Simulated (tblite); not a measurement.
# Geometry relaxation of C$_{8}$H$_{13}$F

The run: geometry relaxation of C$_{8}$H$_{13}$F, SMILES C#C[C@H](C)C[C@H](C)CF. Method and program: GFN2-xTB geometry optimisation, gas phase (tblite 0.8.0).

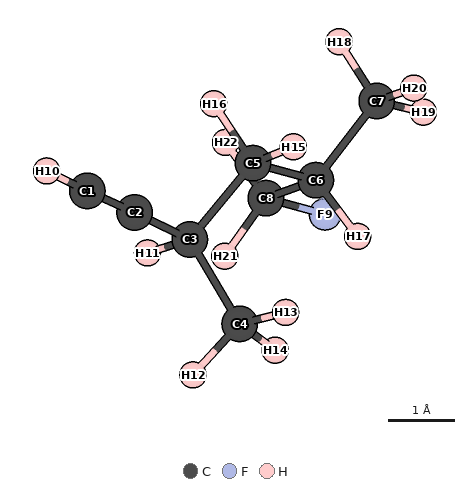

**Figure 1.** The structure as given in the input (ball-and-stick view, seen at a tilt; atoms are numbered from 1 in the order of the input).

The input
```
{"job": {"xc": "GFN2-xTB", "basis": "xTB", "kind": "relax"}, "charge": 0, "multiplicity": 1}
C      3.487100     0.671600     1.436600
C      2.498400     0.206300     0.910200
C      1.311200    -0.387400     0.289000
C      1.602200    -0.705300    -1.185000
C      0.113200     0.585800     0.450200
C     -1.235500     0.107700    -0.140500
C     -2.285300     1.209900     0.031500
C     -1.714300    -1.181500     0.513200
F     -2.889600    -1.558700    -0.071000
H      4.340300     1.093000     1.900000
H      1.074100    -1.321300     0.808800
H      2.494000    -1.343700    -1.259000
H      1.776900     0.197600    -1.751800
H      0.781400    -1.261600    -1.643000
H      0.373000     1.554800    -0.025500
H     -0.024300     0.810200     1.523300
H     -1.126700    -0.057900    -1.212700
H     -2.464200     1.419500     1.094000
H     -3.240000     0.910800    -0.406900
H     -1.961500     2.135000    -0.447400
H     -1.021600    -2.003300     0.363100
H     -1.899100    -1.062300     1.583400
```

The first line tells a small driver script what to run in tblite; the rest is the geometry in Å.

Hardware: 1 CPU thread, shared host.

Command:
```bash
OMP_NUM_THREADS=1 python <driver script> task.json out
```

What the program printed
```
step      E/eV     max force
  0    -773.54119    1.472
  1    -773.52496    3.764
  2    -773.58024    0.328
  3    -773.58523    0.271
  4    -773.59211    0.164
  5    -773.59543    0.130
  6    -773.59752    0.126
  7    -773.59851    0.096
  8    -773.59922    0.060
  9    -773.59977    0.049
 10    -773.60021    0.046
 11    -773.60059    0.045
 12    -773.60096    0.056
 13    -773.60129    0.058
 14    -773.60159    0.048
 15    -773.60186    0.032
 16    -773.60186    0.032
 17    -773.60199    0.031
 18    -773.60220    0.040
 19    -773.60221    0.107
 20    -773.60231    0.026
 21    -773.60240    0.040
 22    -773.60248    0.049
 23    -773.60254    0.028
 24    -773.60260    0.017
 25    -773.60267    0.038
 26    -773.60275    0.050
 27    -773.60282    0.039
 28    -773.60288    0.016
 29    -773.60294    0.032
 30    -773.60300    0.046
 31    -773.60308    0.042
 32    -773.60314    0.023
 33    -773.60318    0.010
 34    -773.60320    0.017
 35    -773.60323    0.022
 36    -773.60326    0.018
 37    -773.60330    0.015
 38    -773.60334    0.020
 39    -773.60338    0.024
 40    -773.60343    0.023
 41    -773.60349    0.017
 42    -773.60355    0.020
 43    -773.60362    0.020
 44    -773.60368    0.022
 45    -773.60374    0.017
 46    -773.60378    0.015
 47    -773.60380    0.011
 48    -773.60382    0.010
 49    -773.60384    0.008
 50    -773.60385    0.007
 51    -773.60385    0.006
 52    -773.60386    0.005
 53    -773.60386    0.005
 54    -773.60387    0.005
 55    -773.60387    0.007
 56    -773.60388    0.009
 57    -773.60389    0.007
 58    -773.60390    0.006
 59    -773.60390    0.006
 60    -773.60391    0.008
 61    -773.60392    0.008
 62    -773.60393    0.007
 63    -773.60394    0.007
 64    -773.60395    0.011
 65    -773.60397    0.012
 66    -773.60398    0.009
 67    -773.60400    0.010
 68    -773.60402    0.011
 69    -773.60405    0.016
 70    -773.60407    0.015
 71    -773.60410    0.013
 72    -773.60412    0.011
 73    -773.60414    0.015
 74    -773.60417    0.015
 75    -773.60419    0.009
 76    -773.60420    0.006
 77    -773.60421    0.007
 78    -773.60421    0.008
 79    -773.60422    0.006
 80    -773.60422    0.004
 81    -773.60423    0.004
```

Trajectory as extended XYZ (Å, eV, eV/Å), 12 frames, from step=0 to step=81
```
22
Properties=species:S:1:pos:R:3:forces:R:3 step=0 energy=-773.54119
C     3.4871    0.6716    1.4366   -1.2190  -0.5310  -0.6310
C     2.4984    0.2063    0.9102    1.0550   0.4400   0.6520
C     1.3112   -0.3874    0.2890   -0.1330   0.3860  -0.1140
C     1.6022   -0.7053   -1.1850    0.1720  -0.5380   0.1090
C     0.1132    0.5858    0.4502    0.0240   0.3550   0.0180
C    -1.2355    0.1077   -0.1405    0.4270   0.5260   0.2430
C    -2.2853    1.2099    0.0315   -0.1900   0.0970   0.2910
C    -1.7143   -1.1815    0.5132    0.0910   0.2340  -0.0380
F    -2.8896   -1.5587   -0.0710   -0.3470  -0.2240  -0.0340
H     4.3403    1.0930    1.9000   -0.2920  -0.1470  -0.1880
H     1.0741   -1.3213    0.8088    0.1040  -0.0020   0.0810
H     2.4940   -1.3437   -1.2590   -0.1930   0.2550   0.0470
H     1.7769    0.1976   -1.7518    0.0300   0.1910  -0.0720
H     0.7814   -1.2616   -1.6430    0.0370   0.1470   0.1190
H     0.3730    1.5548   -0.0255   -0.0790  -0.5100   0.1170
H    -0.0243    0.8102    1.5233    0.0330  -0.2000  -0.3110
H    -1.1267   -0.0579   -1.2127    0.0770  -0.1440  -0.0780
H    -2.4642    1.4195    1.0940    0.1110  -0.0570  -0.2390
H    -3.2400    0.9108   -0.4069    0.1790  -0.0140   0.0140
H    -1.9615    2.1350   -0.4474   -0.0080  -0.1410   0.0330
H    -1.0216   -2.0033    0.3631    0.2110  -0.2300  -0.0910
H    -1.8991   -1.0623    1.5834   -0.0900   0.1060   0.0720
22
Properties=species:S:1:pos:R:3:forces:R:3 step=7 energy=-773.59851
C     3.4550    0.6654    1.4228    0.0010   0.0220   0.0040
C     2.4792    0.2001    0.9108   -0.0260   0.0360  -0.0220
C     1.3014   -0.3773    0.2832   -0.0300  -0.0410   0.0260
C     1.6058   -0.7078   -1.1794   -0.0190   0.0260  -0.0260
C     0.1161    0.5911    0.4482   -0.0130   0.0000   0.0110
C    -1.2225    0.1227   -0.1358   -0.0020   0.0170  -0.0330
C    -2.2811    1.2135    0.0413    0.0120   0.0020  -0.0200
C    -1.7083   -1.1740    0.5090   -0.0060   0.0000   0.0020
F    -2.8957   -1.5708   -0.0618   -0.0070  -0.0100  -0.0200
H     4.3071    1.0746    1.8768    0.0150   0.0070   0.0000
H     1.0871   -1.3079    0.8190   -0.0560  -0.0760   0.0160
H     2.4960   -1.3287   -1.2480    0.0160   0.0040   0.0200
H     1.7790    0.2021   -1.7498   -0.0030   0.0180   0.0140
H     0.7778   -1.2497   -1.6273   -0.0130  -0.0190  -0.0290
H     0.3795    1.5373   -0.0314    0.0030  -0.0090   0.0080
H    -0.0190    0.7908    1.5147    0.0130   0.0030   0.0050
H    -1.1100   -0.0648   -1.2075    0.0200   0.0100  -0.0320
H    -2.4540    1.4198    1.0961    0.0350  -0.0070  -0.0090
H    -3.2215    0.9000   -0.4060    0.0050  -0.0190   0.0200
H    -1.9628    2.1327   -0.4450    0.0070  -0.0020   0.0170
H    -1.0123   -2.0038    0.3531    0.0240   0.0150   0.0130
H    -1.9074   -1.0459    1.5775    0.0240   0.0240   0.0330
22
Properties=species:S:1:pos:R:3:forces:R:3 step=14 energy=-773.60159
C     3.4439    0.6703    1.4187    0.0060   0.0000   0.0010
C     2.4684    0.2005    0.9102    0.0020  -0.0460   0.0140
C     1.2928   -0.3867    0.2871   -0.0160  -0.0070  -0.0090
C     1.6003   -0.7075   -1.1771    0.0150  -0.0070  -0.0240
C     0.1143    0.5864    0.4504   -0.0170   0.0270  -0.0020
C    -1.2202    0.1240   -0.1427   -0.0070  -0.0070   0.0000
C    -2.2768    1.2134    0.0384    0.0010   0.0020   0.0090
C    -1.7057   -1.1696    0.5073    0.0060  -0.0150   0.0070
F    -2.8913   -1.5752   -0.0610    0.0040  -0.0010   0.0000
H     4.3006    1.0755    1.8679    0.0000   0.0240  -0.0030
H     1.0729   -1.3201    0.8180    0.0010  -0.0190   0.0150
H     2.4959   -1.3208   -1.2413    0.0170  -0.0130  -0.0050
H     1.7737    0.2073   -1.7387   -0.0070   0.0280  -0.0010
H     0.7800   -1.2517   -1.6376   -0.0020  -0.0070   0.0070
H     0.3839    1.5303   -0.0281    0.0170   0.0260  -0.0060
H    -0.0192    0.7888    1.5163   -0.0210  -0.0100   0.0120
H    -1.1006   -0.0612   -1.2143   -0.0010   0.0000  -0.0080
H    -2.4370    1.4161    1.0955    0.0010   0.0050   0.0070
H    -3.2199    0.8945   -0.3990    0.0030   0.0190   0.0080
H    -1.9614    2.1348   -0.4445   -0.0100  -0.0030  -0.0180
H    -1.0050   -1.9962    0.3587    0.0130  -0.0120  -0.0020
H    -1.9001   -1.0334    1.5765   -0.0050   0.0140   0.0000
22
Properties=species:S:1:pos:R:3:forces:R:3 step=22 energy=-773.60248
C     3.4427    0.6695    1.4176   -0.0410  -0.0190  -0.0200
C     2.4685    0.1904    0.9140    0.0360   0.0210   0.0220
C     1.2916   -0.3903    0.2875   -0.0100  -0.0020   0.0040
C     1.6017   -0.7074   -1.1779   -0.0030  -0.0010   0.0030
C     0.1146    0.5874    0.4498   -0.0040  -0.0060   0.0040
C    -1.2199    0.1240   -0.1439   -0.0020   0.0130  -0.0060
C    -2.2764    1.2141    0.0391    0.0010   0.0040  -0.0040
C    -1.7036   -1.1701    0.5074    0.0000   0.0060  -0.0050
F    -2.8885   -1.5771   -0.0607   -0.0030  -0.0040  -0.0050
H     4.2970    1.0821    1.8645    0.0050   0.0120   0.0010
H     1.0694   -1.3239    0.8184   -0.0100  -0.0050  -0.0110
H     2.4983   -1.3198   -1.2436    0.0080   0.0040  -0.0040
H     1.7715    0.2106   -1.7365   -0.0040  -0.0020   0.0070
H     0.7818   -1.2530   -1.6375   -0.0010  -0.0030  -0.0060
H     0.3874    1.5330   -0.0260    0.0020  -0.0160   0.0070
H    -0.0243    0.7865    1.5160    0.0050  -0.0030   0.0000
H    -1.1011   -0.0607   -1.2159   -0.0040   0.0010  -0.0010
H    -2.4340    1.4188    1.0965    0.0100   0.0060  -0.0070
H    -3.2216    0.8979   -0.3955    0.0010  -0.0040   0.0100
H    -1.9632    2.1341   -0.4485    0.0010  -0.0030   0.0000
H    -1.0025   -1.9968    0.3601    0.0080   0.0010   0.0060
H    -1.8999   -1.0298    1.5758    0.0030   0.0010   0.0050
22
Properties=species:S:1:pos:R:3:forces:R:3 step=29 energy=-773.60294
C     3.4402    0.6696    1.4169   -0.0290  -0.0030  -0.0120
C     2.4663    0.1849    0.9182    0.0100   0.0010   0.0040
C     1.2899   -0.3960    0.2888   -0.0020   0.0000  -0.0010
C     1.6023   -0.7081   -1.1776   -0.0020   0.0060   0.0040
C     0.1143    0.5838    0.4511    0.0070  -0.0020  -0.0020
C    -1.2206    0.1251   -0.1456    0.0070   0.0060   0.0040
C    -2.2752    1.2167    0.0383    0.0040  -0.0010   0.0040
C    -1.7032   -1.1689    0.5069    0.0020   0.0040  -0.0010
F    -2.8859   -1.5803   -0.0625    0.0010  -0.0030   0.0040
H     4.2922    1.0920    1.8604   -0.0100  -0.0070  -0.0030
H     1.0621   -1.3314    0.8139    0.0170   0.0020   0.0040
H     2.5029   -1.3148   -1.2467   -0.0060   0.0030   0.0060
H     1.7676    0.2131   -1.7321   -0.0040   0.0010  -0.0020
H     0.7845   -1.2557   -1.6391    0.0090   0.0000  -0.0020
H     0.3922    1.5289   -0.0218   -0.0050  -0.0010   0.0010
H    -0.0254    0.7814    1.5178    0.0010  -0.0070  -0.0080
H    -1.1036   -0.0593   -1.2181    0.0070   0.0000   0.0100
H    -2.4258    1.4272    1.0954    0.0070   0.0040   0.0030
H    -3.2234    0.8978   -0.3876    0.0040   0.0040   0.0020
H    -1.9640    2.1344   -0.4550   -0.0040  -0.0080  -0.0070
H    -0.9986   -1.9935    0.3636   -0.0030  -0.0020  -0.0050
H    -1.8994   -1.0273    1.5752   -0.0120   0.0020  -0.0020
22
Properties=species:S:1:pos:R:3:forces:R:3 step=36 energy=-773.60326
C     3.4329    0.6733    1.4154    0.0150   0.0070   0.0070
C     2.4631    0.1799    0.9186   -0.0100   0.0050  -0.0090
C     1.2878   -0.4006    0.2887    0.0120  -0.0050  -0.0040
C     1.6022   -0.7078   -1.1779    0.0010  -0.0010  -0.0050
C     0.1143    0.5802    0.4526    0.0110  -0.0010   0.0030
C    -1.2205    0.1258   -0.1454    0.0060  -0.0130   0.0050
C    -2.2725    1.2190    0.0388    0.0010  -0.0030  -0.0010
C    -1.7037   -1.1678    0.5067   -0.0070  -0.0060   0.0010
F    -2.8843   -1.5828   -0.0644   -0.0030   0.0030  -0.0040
H     4.2849    1.0967    1.8572   -0.0010   0.0000   0.0050
H     1.0635   -1.3373    0.8124   -0.0030  -0.0030   0.0020
H     2.5063   -1.3092   -1.2466   -0.0050   0.0020  -0.0020
H     1.7626    0.2160   -1.7293    0.0000   0.0010  -0.0060
H     0.7885   -1.2588   -1.6425    0.0040  -0.0020   0.0010
H     0.3945    1.5254   -0.0181   -0.0020   0.0090  -0.0010
H    -0.0248    0.7752    1.5193   -0.0040   0.0000   0.0080
H    -1.1013   -0.0586   -1.2174   -0.0020  -0.0020   0.0000
H    -2.4148    1.4367    1.0955    0.0030   0.0050   0.0040
H    -3.2233    0.8979   -0.3787   -0.0100  -0.0010   0.0020
H    -1.9649    2.1324   -0.4637    0.0030   0.0050  -0.0060
H    -0.9973   -1.9915    0.3653   -0.0080   0.0020   0.0040
H    -1.9039   -1.0246    1.5742   -0.0020  -0.0030  -0.0040
22
Properties=species:S:1:pos:R:3:forces:R:3 step=44 energy=-773.60368
C     3.4294    0.6804    1.4162    0.0150   0.0030   0.0110
C     2.4649    0.1813    0.9146   -0.0180  -0.0120   0.0040
C     1.2906   -0.4041    0.2864    0.0060   0.0050  -0.0100
C     1.6033   -0.7069   -1.1819    0.0020  -0.0060  -0.0050
C     0.1156    0.5742    0.4571   -0.0030  -0.0020  -0.0020
C    -1.2195    0.1230   -0.1426   -0.0040  -0.0150  -0.0020
C    -2.2670    1.2213    0.0389    0.0000   0.0030   0.0020
C    -1.7107   -1.1690    0.5070   -0.0040  -0.0060   0.0080
F    -2.8877   -1.5812   -0.0742    0.0030   0.0040   0.0000
H     4.2772    1.1070    1.8631   -0.0020   0.0010  -0.0040
H     1.0685   -1.3425    0.8088    0.0110   0.0100  -0.0060
H     2.5121   -1.3007   -1.2538    0.0050   0.0060   0.0040
H     1.7546    0.2184   -1.7338   -0.0020  -0.0020   0.0020
H     0.7955   -1.2663   -1.6466   -0.0120   0.0070   0.0100
H     0.3936    1.5232   -0.0077    0.0000   0.0020  -0.0030
H    -0.0242    0.7633    1.5249    0.0060  -0.0060   0.0070
H    -1.0989   -0.0628   -1.2139   -0.0020  -0.0010  -0.0120
H    -2.3928    1.4570    1.0938    0.0010   0.0010   0.0100
H    -3.2259    0.8989   -0.3589    0.0020  -0.0110  -0.0050
H    -1.9638    2.1256   -0.4823    0.0050   0.0100  -0.0070
H    -1.0058   -1.9952    0.3731   -0.0010   0.0060  -0.0020
H    -1.9195   -1.0252    1.5725   -0.0060   0.0030   0.0020
22
Properties=species:S:1:pos:R:3:forces:R:3 step=51 energy=-773.60385
C     3.4290    0.6815    1.4180    0.0040   0.0030   0.0030
C     2.4652    0.1821    0.9153   -0.0010  -0.0020  -0.0040
C     1.2930   -0.4041    0.2845   -0.0020   0.0000   0.0010
C     1.6041   -0.7061   -1.1838    0.0000   0.0020   0.0010
C     0.1162    0.5714    0.4579   -0.0060  -0.0010   0.0000
C    -1.2194    0.1212   -0.1420   -0.0040  -0.0030  -0.0010
C    -2.2644    1.2223    0.0388    0.0000   0.0000   0.0000
C    -1.7144   -1.1692    0.5078    0.0000  -0.0010   0.0010
F    -2.8896   -1.5800   -0.0780    0.0030   0.0010   0.0010
H     4.2750    1.1112    1.8650    0.0030  -0.0010   0.0010
H     1.0732   -1.3434    0.8058    0.0020  -0.0030   0.0000
H     2.5150   -1.2966   -1.2565   -0.0020   0.0000  -0.0030
H     1.7511    0.2192   -1.7366   -0.0010   0.0020   0.0000
H     0.7951   -1.2673   -1.6445    0.0020   0.0010   0.0010
H     0.3921    1.5224   -0.0042    0.0020  -0.0020   0.0010
H    -0.0222    0.7560    1.5268   -0.0010   0.0000   0.0010
H    -1.0999   -0.0653   -1.2135    0.0020  -0.0010  -0.0010
H    -2.3842    1.4643    1.0932   -0.0010  -0.0010   0.0000
H    -3.2251    0.8970   -0.3525    0.0020   0.0010  -0.0020
H    -1.9629    2.1233   -0.4897   -0.0010   0.0010  -0.0010
H    -1.0096   -1.9957    0.3765    0.0000   0.0010   0.0030
H    -1.9277   -1.0246    1.5724   -0.0010   0.0040  -0.0020
22
Properties=species:S:1:pos:R:3:forces:R:3 step=58 energy=-773.60390
C     3.4292    0.6822    1.4193    0.0020  -0.0020  -0.0030
C     2.4665    0.1822    0.9149   -0.0020   0.0000   0.0020
C     1.2941   -0.4045    0.2847   -0.0030   0.0000  -0.0010
C     1.6039   -0.7046   -1.1843   -0.0010  -0.0010  -0.0020
C     0.1161    0.5696    0.4588   -0.0020   0.0020  -0.0010
C    -1.2194    0.1204   -0.1424   -0.0010   0.0010   0.0020
C    -2.2639    1.2223    0.0379    0.0010  -0.0020  -0.0020
C    -1.7156   -1.1688    0.5086    0.0010   0.0020   0.0000
F    -2.8895   -1.5807   -0.0787    0.0020  -0.0020   0.0010
H     4.2763    1.1107    1.8655    0.0000   0.0000   0.0010
H     1.0763   -1.3451    0.8046   -0.0010   0.0010   0.0020
H     2.5147   -1.2948   -1.2596    0.0030   0.0020   0.0000
H     1.7491    0.2212   -1.7369   -0.0010   0.0010   0.0020
H     0.7947   -1.2664   -1.6435   -0.0020   0.0010  -0.0050
H     0.3922    1.5208   -0.0027    0.0010   0.0030   0.0010
H    -0.0232    0.7538    1.5277    0.0020  -0.0030  -0.0010
H    -1.0995   -0.0669   -1.2139    0.0010   0.0010   0.0040
H    -2.3833    1.4649    1.0923   -0.0010  -0.0010  -0.0060
H    -3.2249    0.8967   -0.3529    0.0030   0.0010   0.0000
H    -1.9628    2.1229   -0.4917    0.0010  -0.0030   0.0020
H    -1.0102   -1.9954    0.3805   -0.0020   0.0000   0.0050
H    -1.9311   -1.0210    1.5724   -0.0010  -0.0020  -0.0010
22
Properties=species:S:1:pos:R:3:forces:R:3 step=66 energy=-773.60398
C     3.4311    0.6802    1.4182   -0.0070  -0.0020   0.0000
C     2.4671    0.1819    0.9143    0.0060  -0.0020   0.0010
C     1.2951   -0.4056    0.2840    0.0010   0.0020  -0.0030
C     1.6024   -0.7012   -1.1863    0.0010   0.0020  -0.0050
C     0.1164    0.5673    0.4607    0.0020  -0.0010   0.0060
C    -1.2186    0.1185   -0.1419    0.0020   0.0050   0.0040
C    -2.2623    1.2218    0.0341    0.0010  -0.0010   0.0000
C    -1.7180   -1.1679    0.5126    0.0010   0.0030  -0.0010
F    -2.8876   -1.5839   -0.0802    0.0010  -0.0020  -0.0010
H     4.2768    1.1089    1.8669    0.0000  -0.0010  -0.0030
H     1.0801   -1.3474    0.8033   -0.0050   0.0040  -0.0070
H     2.5148   -1.2880   -1.2665    0.0040  -0.0010   0.0040
H     1.7432    0.2270   -1.7358    0.0030   0.0050  -0.0010
H     0.7938   -1.2630   -1.6465   -0.0020  -0.0040   0.0010
H     0.3930    1.5205    0.0031   -0.0060  -0.0060   0.0010
H    -0.0231    0.7470    1.5301   -0.0010   0.0040   0.0050
H    -1.0966   -0.0711   -1.2127   -0.0030  -0.0040   0.0060
H    -2.3827    1.4663    1.0879   -0.0020   0.0020  -0.0040
H    -3.2230    0.8957   -0.3568    0.0030   0.0030  -0.0020
H    -1.9599    2.1213   -0.4966   -0.0010  -0.0050   0.0010
H    -1.0114   -1.9948    0.3949    0.0010   0.0010   0.0000
H    -1.9409   -1.0142    1.5739    0.0000  -0.0010   0.0000
22
Properties=species:S:1:pos:R:3:forces:R:3 step=73 energy=-773.60414
C     3.4325    0.6760    1.4171   -0.0100  -0.0030  -0.0030
C     2.4696    0.1776    0.9113    0.0070   0.0080   0.0110
C     1.2961   -0.4067    0.2809    0.0030   0.0000   0.0050
C     1.6004   -0.6929   -1.1920    0.0000   0.0030   0.0040
C     0.1166    0.5632    0.4676    0.0070   0.0000   0.0000
C    -1.2170    0.1146   -0.1373    0.0020   0.0100  -0.0030
C    -2.2585    1.2210    0.0271   -0.0060   0.0060   0.0000
C    -1.7223   -1.1663    0.5218   -0.0010   0.0010   0.0010
F    -2.8820   -1.5905   -0.0842   -0.0060  -0.0040  -0.0010
H     4.2776    1.1048    1.8668    0.0030  -0.0030  -0.0040
H     1.0823   -1.3513    0.7950    0.0020  -0.0040  -0.0060
H     2.5164   -1.2736   -1.2771    0.0000   0.0000  -0.0010
H     1.7340    0.2396   -1.7364    0.0000  -0.0040  -0.0050
H     0.7937   -1.2581   -1.6516    0.0040   0.0010  -0.0040
H     0.3901    1.5197    0.0152   -0.0020   0.0000   0.0020
H    -0.0218    0.7360    1.5386    0.0010   0.0010  -0.0060
H    -1.0919   -0.0822   -1.2062    0.0030  -0.0010  -0.0030
H    -2.3832    1.4722    1.0786   -0.0040   0.0040   0.0030
H    -3.2177    0.8946   -0.3668   -0.0060   0.0000  -0.0020
H    -1.9523    2.1166   -0.5077    0.0040  -0.0010  -0.0020
H    -1.0121   -1.9923    0.4221    0.0040  -0.0060   0.0000
H    -1.9608   -1.0026    1.5779   -0.0030  -0.0050   0.0110
22
Properties=species:S:1:pos:R:3:forces:R:3 step=81 energy=-773.60423
C     3.4332    0.6738    1.4173   -0.0010  -0.0030  -0.0020
C     2.4696    0.1760    0.9122    0.0030   0.0010  -0.0010
C     1.2966   -0.4069    0.2796    0.0000   0.0010   0.0010
C     1.6004   -0.6881   -1.1946    0.0000   0.0000   0.0020
C     0.1166    0.5616    0.4706    0.0010   0.0000   0.0000
C    -1.2170    0.1132   -0.1346   -0.0010   0.0020   0.0010
C    -2.2581    1.2213    0.0232   -0.0010   0.0010   0.0000
C    -1.7244   -1.1659    0.5273   -0.0020  -0.0010   0.0000
F    -2.8794   -1.5949   -0.0846   -0.0030  -0.0020   0.0000
H     4.2803    1.1007    1.8651   -0.0010  -0.0010   0.0000
H     1.0840   -1.3545    0.7889    0.0010   0.0010   0.0000
H     2.5175   -1.2666   -1.2818    0.0020   0.0030   0.0000
H     1.7305    0.2453   -1.7382    0.0030  -0.0010   0.0030
H     0.7950   -1.2548   -1.6548    0.0020   0.0000  -0.0010
H     0.3888    1.5196    0.0210    0.0000  -0.0010  -0.0020
H    -0.0209    0.7317    1.5420   -0.0010  -0.0020  -0.0010
H    -1.0893   -0.0876   -1.2026   -0.0030   0.0000   0.0020
H    -2.3870    1.4760    1.0735    0.0010   0.0010   0.0000
H    -3.2164    0.8952   -0.3735   -0.0010   0.0000  -0.0010
H    -1.9478    2.1147   -0.5130   -0.0010   0.0000  -0.0010
H    -1.0119   -1.9910    0.4360    0.0010  -0.0010  -0.0010
H    -1.9706   -0.9995    1.5815    0.0010   0.0020   0.0020
```

Summary

```tsv
quantity	value
outcome	converged
total energy	−773.6042 eV
peak memory	0.21 GiB
```

The GFN2-xTB geometry optimisation behind this (22 atoms in its input) took 0.41 s of wall time on one thread of Arm Neoverse V2. The machine was shared with other jobs, which can slow a run.
